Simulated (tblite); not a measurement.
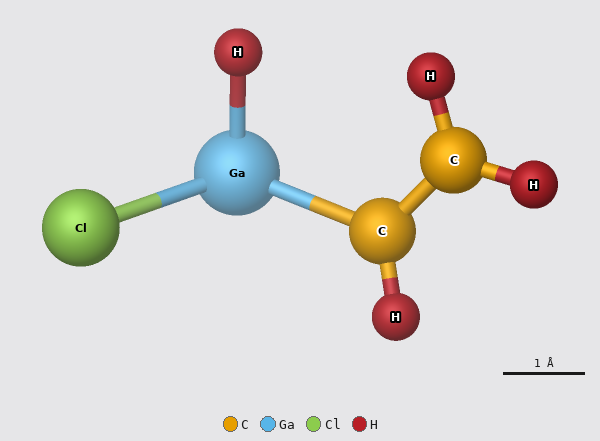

Figure 1. The input geometry (ball-and-stick view, seen on its broad side). Sticks mark near contacts.

**C₂H₄ClGa: geometry relaxation**

The run: geometry relaxation of C₂H₄ClGa, SMILES C=[CH][GaH][Cl]. Method and program: GFN2-xTB geometry optimisation, gas phase (tblite 0.8.0).

**Input**
```
{"job": {"xc": "GFN2-xTB", "basis": "xTB", "kind": "relax"}, "charge": 0, "multiplicity": 1}
C     -1.341100     0.432500    -0.192000
C     -0.525500    -0.607700    -0.283700
Ga     1.322900    -0.539300     0.799800
Cl     3.237200    -0.669100    -0.618700
H     -2.357900     0.375300    -0.557900
H     -0.984800     1.351900     0.263300
H     -0.766400    -1.483300    -0.873800
H      1.424700     1.149000     0.873200
```

The first line tells a small driver script what to run in tblite; the rest is the geometry in Å.

Machine: 1 CPU thread, shared host.

Launched with:
```bash
OMP_NUM_THREADS=1 python <driver script> task.json out
```

**Output**
```
step      E/eV     max force
  0    -327.13378    2.961
  1    -327.31885    2.739
  2    -327.91062    1.594
  3    -328.01614    2.330
  4    -328.12969    1.486
  5    -328.31413    1.026
  6    -328.33789    0.647
  7    -328.36785    0.369
  8    -328.37866    0.433
  9    -328.38723    0.314
 10    -328.39191    0.218
 11    -328.39681    0.240
 12    -328.40074    0.179
 13    -328.40465    0.180
 14    -328.40881    0.229
 15    -328.41485    0.320
 16    -328.42280    0.291
 17    -328.42977    0.226
 18    -328.43366    0.177
 19    -328.43650    0.186
 20    -328.43873    0.197
 21    -328.44024    0.135
 22    -328.44146    0.098
 23    -328.44265    0.104
 24    -328.44403    0.150
 25    -328.44570    0.156
 26    -328.44753    0.131
 27    -328.44942    0.120
 28    -328.45154    0.143
 29    -328.45358    0.168
 30    -328.45506    0.155
 31    -328.45631    0.118
 32    -328.45759    0.081
 33    -328.45874    0.096
 34    -328.45978    0.091
 35    -328.46086    0.083
 36    -328.46192    0.085
 37    -328.46280    0.067
 38    -328.46332    0.070
 39    -328.46369    0.079
 40    -328.46423    0.083
 41    -328.46524    0.106
 42    -328.46660    0.110
 43    -328.46772    0.075
 44    -328.46824    0.042
 45    -328.46837    0.020
 46    -328.46837    0.020
 47    -328.46839    0.017
 48    -328.46845    0.022
 49    -328.46848    0.021
 50    -328.46853    0.021
 51    -328.46857    0.021
 52    -328.46859    0.016
 53    -328.46860    0.014
 54    -328.46861    0.011
 55    -328.46862    0.011
 56    -328.46863    0.010
 57    -328.46864    0.012
 58    -328.46865    0.013
 59    -328.46868    0.018
 60    -328.46871    0.021
 61    -328.46876    0.023
 62    -328.46881    0.023
 63    -328.46884    0.017
 64    -328.46887    0.016
 65    -328.46889    0.017
 66    -328.46891    0.017
 67    -328.46893    0.014
 68    -328.46894    0.008
 69    -328.46894    0.008
 70    -328.46894    0.007
 71    -328.46895    0.009
 72    -328.46896    0.009
 73    -328.46896    0.006
 74    -328.46896    0.005
 75    -328.46897    0.007
 76    -328.46897    0.007
 77    -328.46898    0.009
 78    -328.46898    0.007
 79    -328.46898    0.004
 80    -328.46898    0.003
```

**Trajectory as extended XYZ (Å, eV, eV/Å), 12 frames, from step=0 to step=80**
```
8
Properties=species:S:1:pos:R:3:forces:R:3 step=0 energy=-327.13378
C    -1.3411    0.4325   -0.1920    0.6250  -0.5650   0.0500
C    -0.5255   -0.6077   -0.2837   -0.0960  -0.3160   0.2660
Ga    1.3229   -0.5393    0.7998    0.9880   1.2760  -2.4820
Cl    3.2372   -0.6691   -0.6187   -1.2470  -0.3230   1.1670
H    -2.3579    0.3753   -0.5579    0.1500   0.3360  -0.2650
H    -0.9848    1.3519    0.2633   -0.2280  -0.0810   0.2710
H    -0.7664   -1.4833   -0.8738   -0.2180  -0.1560   0.2390
H     1.4247    1.1490    0.8732    0.0260  -0.1710   0.7540
8
Properties=species:S:1:pos:R:3:forces:R:3 step=7 energy=-328.36785
C    -1.2999    0.3852   -0.1824   -0.2910   0.1990  -0.0560
C    -0.5148   -0.6793   -0.2536    0.2780   0.2420   0.0170
Ga    1.3403   -0.1666    0.2734    0.2900  -0.0530  -0.0010
Cl    3.1661   -0.8317   -0.4669    0.0420  -0.1470  -0.0100
H    -2.2829    0.4200   -0.6193   -0.2880  -0.0510   0.0190
H    -1.0055    1.2906    0.3462    0.1030  -0.0950   0.0020
H    -0.8198   -1.5589   -0.7961   -0.0840  -0.2440  -0.1080
H     1.4257    1.1501    1.1089   -0.0490   0.1480   0.1380
8
Properties=species:S:1:pos:R:3:forces:R:3 step=14 energy=-328.40881
C    -1.3341    0.3835   -0.1977   -0.0160   0.1170   0.0570
C    -0.4890   -0.6323   -0.3058   -0.0460   0.0210   0.0030
Ga    1.3848   -0.1475    0.2643    0.0730   0.0800  -0.0330
Cl    3.1924   -0.9013   -0.4656   -0.0870  -0.0340   0.0860
H    -2.3481    0.4028   -0.5752    0.0090  -0.1500   0.0780
H    -1.0100    1.2756    0.3252   -0.0230   0.1980   0.0020
H    -0.8024   -1.5492   -0.7872    0.0640  -0.1530  -0.1580
H     1.4155    1.1778    1.1522    0.0270  -0.0800  -0.0340
8
Properties=species:S:1:pos:R:3:forces:R:3 step=21 energy=-328.44024
C    -1.3561    0.3951   -0.1858    0.0200  -0.0850  -0.0130
C    -0.4610   -0.5692   -0.3721   -0.0570  -0.0010  -0.0210
Ga    1.4032   -0.0992    0.2162    0.0610   0.0150  -0.0120
Cl    3.1758   -1.0041   -0.4036   -0.0150  -0.0030   0.0550
H    -2.4002    0.3067   -0.4559    0.0140   0.0030  -0.0100
H    -1.0556    1.3368    0.2696   -0.0560  -0.0750   0.0160
H    -0.7314   -1.5209   -0.8328   -0.0410   0.1280   0.0150
H     1.4344    1.1643    1.1744    0.0750   0.0170  -0.0300
8
Properties=species:S:1:pos:R:3:forces:R:3 step=29 energy=-328.45358
C    -1.3870    0.3856   -0.1697    0.0250  -0.0390  -0.0210
C    -0.4518   -0.5273   -0.4076   -0.0850  -0.0130  -0.0110
Ga    1.4235   -0.0684    0.1889   -0.0410  -0.1010  -0.0570
Cl    3.1788   -1.0697   -0.3126    0.0020  -0.0280   0.0020
H    -2.4265    0.2358   -0.4302   -0.0050   0.0670   0.0060
H    -1.1340    1.3301    0.3004   -0.0400  -0.0250   0.0420
H    -0.7377   -1.4641   -0.8919    0.1520   0.0610   0.0390
H     1.5437    1.1874    1.1329   -0.0080   0.0780   0.0000
8
Properties=species:S:1:pos:R:3:forces:R:3 step=36 energy=-328.46192
C    -1.4169    0.3792   -0.1572    0.0360  -0.0140   0.0130
C    -0.4553   -0.4969   -0.4182    0.0670  -0.0440  -0.0280
Ga    1.4336   -0.0663    0.1686   -0.0530   0.0310   0.0440
Cl    3.1745   -1.1280   -0.2512   -0.0110  -0.0450  -0.0270
H    -2.4517    0.2211   -0.4241   -0.0510  -0.0240  -0.0410
H    -1.2009    1.3116    0.3500    0.0360   0.0110   0.0440
H    -0.6838   -1.4308   -0.9359    0.0060   0.0580   0.0230
H     1.6095    1.2196    1.0783   -0.0290   0.0280  -0.0290
8
Properties=species:S:1:pos:R:3:forces:R:3 step=43 energy=-328.46772
C    -1.4188    0.3677   -0.1401   -0.0010   0.0160  -0.0090
C    -0.4388   -0.4820   -0.4188    0.0200   0.0070   0.0310
Ga    1.4333   -0.0536    0.1904    0.0640  -0.0140  -0.0360
Cl    3.1297   -1.1954   -0.2340   -0.0630   0.0310   0.0260
H    -2.4445    0.2064   -0.4442   -0.0090  -0.0010   0.0080
H    -1.2251    1.2801    0.4128    0.0080  -0.0090   0.0040
H    -0.6440   -1.3954   -0.9736   -0.0270  -0.0450  -0.0420
H     1.6173    1.2817    1.0177    0.0080   0.0150   0.0180
8
Properties=species:S:1:pos:R:3:forces:R:3 step=50 energy=-328.46853
C    -1.4197    0.3655   -0.1397   -0.0120   0.0010   0.0170
C    -0.4356   -0.4783   -0.4236   -0.0100   0.0020  -0.0090
Ga    1.4368   -0.0440    0.1816    0.0020   0.0170   0.0080
Cl    3.1166   -1.2077   -0.2189    0.0030  -0.0030   0.0040
H    -2.4470    0.1981   -0.4376    0.0160   0.0050   0.0040
H    -1.2293    1.2745    0.4200    0.0050  -0.0060  -0.0080
H    -0.6407   -1.3895   -0.9852   -0.0020  -0.0110  -0.0110
H     1.6281    1.2909    1.0135   -0.0020  -0.0060  -0.0060
8
Properties=species:S:1:pos:R:3:forces:R:3 step=58 energy=-328.46865
C    -1.4189    0.3634   -0.1372   -0.0020   0.0100  -0.0080
C    -0.4363   -0.4800   -0.4276   -0.0080   0.0040   0.0010
Ga    1.4349   -0.0421    0.1803    0.0030   0.0070   0.0040
Cl    3.1153   -1.2067   -0.2141    0.0080  -0.0050   0.0020
H    -2.4470    0.2005   -0.4337    0.0070  -0.0040   0.0060
H    -1.2240    1.2729    0.4201    0.0020  -0.0070   0.0040
H    -0.6420   -1.3911   -0.9898   -0.0010   0.0010  -0.0020
H     1.6270    1.2926    1.0122   -0.0090  -0.0060  -0.0080
8
Properties=species:S:1:pos:R:3:forces:R:3 step=65 energy=-328.46889
C    -1.4133    0.3630   -0.1340   -0.0040  -0.0020   0.0060
C    -0.4360   -0.4819   -0.4377   -0.0030   0.0090  -0.0030
Ga    1.4343   -0.0422    0.1736   -0.0030  -0.0150  -0.0070
Cl    3.1201   -1.2086   -0.1960    0.0000   0.0050   0.0030
H    -2.4449    0.2021   -0.4190    0.0070   0.0110  -0.0010
H    -1.2092    1.2686    0.4271   -0.0040  -0.0110  -0.0020
H    -0.6499   -1.3885   -1.0040    0.0070  -0.0010   0.0060
H     1.6080    1.2969    1.0002    0.0000   0.0030  -0.0020
8
Properties=species:S:1:pos:R:3:forces:R:3 step=72 energy=-328.46896
C    -1.4123    0.3625   -0.1322   -0.0010   0.0000   0.0010
C    -0.4365   -0.4821   -0.4412    0.0010  -0.0020   0.0010
Ga    1.4334   -0.0443    0.1705    0.0050  -0.0040   0.0010
Cl    3.1232   -1.2081   -0.1890   -0.0020   0.0040   0.0010
H    -2.4447    0.2061   -0.4152   -0.0060  -0.0020  -0.0060
H    -1.2055    1.2657    0.4310    0.0040   0.0030   0.0050
H    -0.6504   -1.3881   -1.0078   -0.0030  -0.0010  -0.0020
H     1.6018    1.2977    0.9941    0.0020   0.0020  -0.0010
8
Properties=species:S:1:pos:R:3:forces:R:3 step=80 energy=-328.46898
C    -1.4124    0.3622   -0.1313    0.0020   0.0000  -0.0010
C    -0.4377   -0.4835   -0.4407    0.0020  -0.0010  -0.0010
Ga    1.4331   -0.0460    0.1704    0.0010   0.0000   0.0020
Cl    3.1257   -1.2064   -0.1861   -0.0020   0.0010   0.0000
H    -2.4446    0.2083   -0.4170    0.0000   0.0010   0.0000
H    -1.2041    1.2636    0.4345   -0.0020   0.0010   0.0020
H    -0.6526   -1.3876   -1.0100   -0.0010  -0.0010   0.0000
H     1.6016    1.2987    0.9903    0.0000   0.0000  -0.0010
```

**Summary**

- outcome: converged
- total energy: −328.4690 eV
- peak memory: 0.18 GiB

Timing: the GFN2-xTB geometry optimisation behind this (8 atoms in its input) took 0.28 s of wall time on one thread of Arm Neoverse V1. The machine was shared, so the time is rough.
